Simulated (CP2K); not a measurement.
# r2SCAN/def2-SVPD run of P4 (SMILES P12P3P1P23)

Aim: the vertical ionisation energy of P4 at r2SCAN/def2-SVPD, from 2 runs. 

Program for the calculation: CP2K 2026.2.

2 further runs of the same task are left out: 2 that didn't finish.

## Step 1: The system as given

P4 has 4 atoms, charge 0, and is taken as a singlet. As SMILES, `P12P3P1P23`. The shape is that of a PBE0-D4/def2-TZVP optimisation.

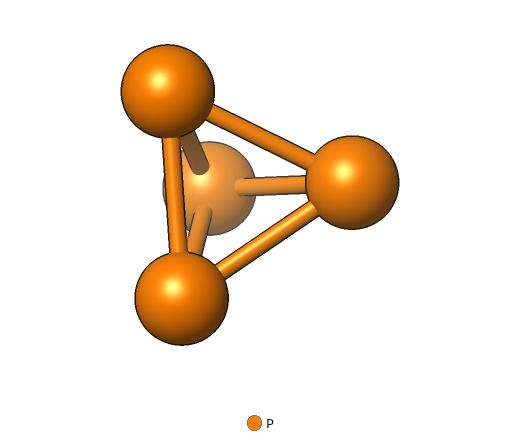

Viewed from a chosen angle; phosphorus orange.

## Step 2: The energy at r2SCAN/def2-SVPD

File job.inp:

```
&GLOBAL
    PROJECT_NAME job
    RUN_TYPE ENERGY
    PRINT_LEVEL MEDIUM
&END GLOBAL

&FORCE_EVAL
    METHOD QUICKSTEP
    &DFT
        BASIS_SET_FILE_NAME ./def2_svpd.basis
        POTENTIAL_FILE_NAME POTENTIAL
        CHARGE 0
        MULTIPLICITY 1
        &QS
            METHOD GAPW
            EPS_DEFAULT 1.0E-10
        &END QS
        # real-space grids
        &MGRID
            CUTOFF 280
            REL_CUTOFF 50
            NGRIDS 4
        &END MGRID
        # no periodic images
        &POISSON
            PERIODIC NONE
            POISSON_SOLVER MULTIPOLE
        &END POISSON
        # self-consistent field
        &SCF
            SCF_GUESS ATOMIC
            EPS_SCF 1.0E-07
            MAX_SCF 80
            ADDED_MOS 3
            &DIAGONALIZATION
                ALGORITHM STANDARD
            &END DIAGONALIZATION
            &MIXING
                METHOD BROYDEN_MIXING
                ALPHA 0.2
                NBUFFER 4
            &END MIXING
        &END SCF
        # functional
        &XC
            &XC_FUNCTIONAL
                &MGGA_X_R2SCAN
                &END MGGA_X_R2SCAN
                &MGGA_C_R2SCAN
                &END MGGA_C_R2SCAN
            &END XC_FUNCTIONAL
        &END XC
        # extra output
        &PRINT
            &MOMENTS
                PERIODIC F
                REFERENCE COM
                MAX_MOMENT 1
            &END MOMENTS
            &MO ON
                ENERGIES T
                OCCUPATION_NUMBERS T
                NDIGITS 6
                &EACH
                    QS_SCF 0
                &END EACH
                ADD_LAST NUMERIC
            &END MO
            &LOWDIN ON
            &END LOWDIN
            &HIRSHFELD OFF
            &END HIRSHFELD
        &END PRINT
    &END DFT
    &SUBSYS
        &CELL
            ABC [angstrom] 10.6 10.8 10.5
            PERIODIC NONE
        &END CELL
        &COORD
            P     -0.724800    -0.100000     1.119400
            P      1.294900     0.109800     0.315700
            P     -0.185000    -1.091700    -0.749800
            P     -0.385100     1.081900    -0.685200
        &END COORD
        &TOPOLOGY
            &CENTER_COORDINATES
            &END CENTER_COORDINATES
        &END TOPOLOGY
        &KIND P
            BASIS_SET def2-SVPD
            POTENTIAL ALL
            LEBEDEV_GRID 194
            RADIAL_GRID 100
        &END KIND
    &END SUBSYS
&END FORCE_EVAL
```

The run is started by

```sh
$ OMP_NUM_THREADS=1 cp2k.psmp job.inp > job.out
```

The log of the run:

```text
CP2K| version string:                                       CP2K version 2026.2
[...]
 GLOBAL| Method name                                                        CP2K
[...]
 GLOBAL| Run type                                                         ENERGY
[...]
 DFT| Spin restricted Kohn-Sham (RKS) calculation                            RKS
 DFT| Multiplicity                                                             1
[...]
 DFT| Charge                                                                   0
[...]
 FUNCTIONAL| MGGA_X_R2SCAN:
[...]
 FUNCTIONAL| MGGA_C_R2SCAN:
[...]
 QS| Method:                                                                GAPW
[...]
 QS| Density cutoff [a.u.]:                                                140.0
[...]
 QS| Relative density cutoff [a.u.]:                                        25.0
[...]
                             - Atoms:                                          4
[...]
                             - Spherical basis functions:                     96
[...]
 Number of electrons:                                                         60
[...]
     1 NoMix/Diag. 0.20E+00    1.7     0.36194359     -1365.7176204818 -1.37E+03
[...]
    26 Broy./Diag. 0.20E+00    1.9     0.00000008     -1364.9538759074 -2.76E-07
  *** SCF run converged in    26 steps ***
[...]
  Overlap energy of the core charge distribution:               0.00000000376610
  Self energy of the core charge distribution:               -590.43095952672184
  Core Hamiltonian energy:                                   -774.44492382217129
  Hartree energy:                                              85.82566979416693
  Exchange-correlation energy:                                -10.22635221363080
[...]
                     Mulliken Population Analysis
 #  Atom  Element  Kind  Atomic population                           Net charge
       1     P        1         14.999973                              0.000027
       2     P        1         14.999851                              0.000149
       3     P        1         15.000099                             -0.000099
       4     P        1         15.000077                             -0.000077
 # Total charge                             60.000000                 -0.000000
[...]
  Dipole moment [Debye]
    X= -0.9957599E-03 Y=  0.3992839E-05 Z=  0.9920596E-05  Total=      0.0009958
 ENERGY| Total FORCE_EVAL ( QS ) energy [hartree]          -1364.953875907392785
[...]
```

It took 49 s on 1 thread of Arm Neoverse V1, shared host; peak memory 0.97 GiB.

## Step 3: The doublet cation

File molecule.xyz:

```xyz
4

P     -0.724800    -0.100000     1.119400
P      1.294900     0.109800     0.315700
P     -0.185000    -1.091700    -0.749800
P     -0.385100     1.081900    -0.685200
```

File job.inp:

```
&GLOBAL
  PROJECT_NAME job
  RUN_TYPE ENERGY
  PRINT_LEVEL MEDIUM
&END GLOBAL
&FORCE_EVAL
  METHOD QS
  &DFT
    BASIS_SET_FILE_NAME ./def2_svpd.basis
    POTENTIAL_FILE_NAME POTENTIAL
    CHARGE 1
    MULTIPLICITY 2
    UNRESTRICTED_KOHN_SHAM T
    &QS
      METHOD GAPW
      EPS_DEFAULT 1.0E-10
    &END QS
    &MGRID
      CUTOFF 280
      REL_CUTOFF 50
      NGRIDS 4
    &END MGRID
    &POISSON
      PERIODIC NONE
      POISSON_SOLVER MULTIPOLE
    &END POISSON
    &SCF
      SCF_GUESS ATOMIC
      EPS_SCF 1.0E-06
      MAX_SCF 40
      &OT ON
        MINIMIZER CG
        PRECONDITIONER FULL_ALL
      &END OT
      &OUTER_SCF
        EPS_SCF 1.0E-06
        MAX_SCF 8
      &END OUTER_SCF
    &END SCF
    &XC
      &XC_FUNCTIONAL
        &MGGA_X_R2SCAN
        &END MGGA_X_R2SCAN
        &MGGA_C_R2SCAN
        &END MGGA_C_R2SCAN
      &END XC_FUNCTIONAL
    &END XC
    &PRINT
      &MOMENTS
        PERIODIC F
        REFERENCE COM
        MAX_MOMENT 1
      &END MOMENTS
      &MO_CUBES
        NLUMO 1
        NHOMO -1
        WRITE_CUBE F
      &END MO_CUBES
      &LOWDIN ON
      &END LOWDIN
      &HIRSHFELD OFF
      &END HIRSHFELD
    &END PRINT
  &END DFT
  &SUBSYS
    &CELL
      ABC [angstrom] 10.6 10.8 10.5
      PERIODIC NONE
    &END CELL
    &TOPOLOGY
      COORD_FILE_NAME molecule.xyz
      COORD_FILE_FORMAT XYZ
      &CENTER_COORDINATES
      &END CENTER_COORDINATES
    &END TOPOLOGY
    &KIND P
      BASIS_SET def2-SVPD
      POTENTIAL ALL
      LEBEDEV_GRID 194
      RADIAL_GRID 100
    &END KIND
  &END SUBSYS
&END FORCE_EVAL
```

The run is started by

```sh
$ OMP_NUM_THREADS=1 cp2k.psmp -i job.inp -o job.out
```

The log of the run:

```text
CP2K| version string:                                       CP2K version 2026.2
[...]
 GLOBAL| Method name                                                        CP2K
[...]
 GLOBAL| Run type                                                         ENERGY
[...]
 DFT| Spin unrestricted (spin-polarized) Kohn-Sham calculation               UKS
 DFT| Multiplicity                                                             2
[...]
 DFT| Charge                                                                   1
[...]
 FUNCTIONAL| MGGA_X_R2SCAN:
[...]
 FUNCTIONAL| MGGA_C_R2SCAN:
[...]
 QS| Method:                                                                GAPW
[...]
 QS| Density cutoff [a.u.]:                                                140.0
[...]
 QS| Relative density cutoff [a.u.]:                                        25.0
[...]
                             - Atoms:                                          4
[...]
                             - Spherical basis functions:                     96
[...]
 Number of electrons:                                                         30
[...]
     1 OT CG       0.15E+00    3.3     0.18276368     -1312.9297527217 -1.31E+03
[...]
    24 OT CG       0.28E+00    3.7     0.00000067     -1364.5970762445 -1.78E-09
  *** SCF run converged in    24 steps ***
[...]
  Overlap energy of the core charge distribution:               0.00000000376610
  Self energy of the core charge distribution:               -590.43095952672184
  Core Hamiltonian energy:                                   -774.62247399490354
  Hartree energy:                                              86.12485183436851
  Exchange-correlation energy:                                 -9.94786445471211
[...]
                     Mulliken Population Analysis
 #  Atom  Element  Kind  Atomic population (alpha,beta) Net charge  Spin moment
       1     P        1         7.500052     7.250171     0.249777     0.249881
       2     P        1         7.499782     7.249421     0.250797     0.250360
       3     P        1         7.499907     7.250411     0.249682     0.249496
       4     P        1         7.500259     7.249996     0.249744     0.250263
 # Total charge and spin       30.000000    29.000000     1.000000     1.000000
[...]
  Dipole moment [Debye]
    X=  0.6218549E-03 Y=  0.9447065E-04 Z=  0.3622714E-02  Total=      0.0036769
[...]
 HOMO - LUMO gap [eV] :    0.323331
 ENERGY| Total FORCE_EVAL ( QS ) energy [hartree]          -1364.597076244539267
[...]
```

It took 5.9 min on 1 thread of Arm Neoverse V1, shared host; peak memory 0.9 GiB.

## Step 4: What came out

At r2SCAN/def2-SVPD:

```
                                          quantity           value
                          singlet P4: total energy  -1364.95388 Eh
                         singlet P4: dipole moment          0.00 D
                           singlet P4: HOMO energy        -6.87 eV
                           singlet P4: LUMO energy        -1.31 eV
                         singlet P4: HOMO–LUMO gap         5.57 eV
                      doublet cation: total energy  -1364.59708 Eh
doublet cation: HOMO energy (highest over α and β)       -12.83 eV
 doublet cation: LUMO energy (lowest over α and β)       -12.51 eV
                              doublet cation: ⟨S²⟩           0.757
vertical ionisation energy (to the doublet cation)        9.709 eV
```

What this shows: The vertical ionisation energy comes to 9.71 eV (937 kJ/mol). −ε(HOMO) before ionisation, 6.87 eV, is 2.84 eV below this ionisation energy.
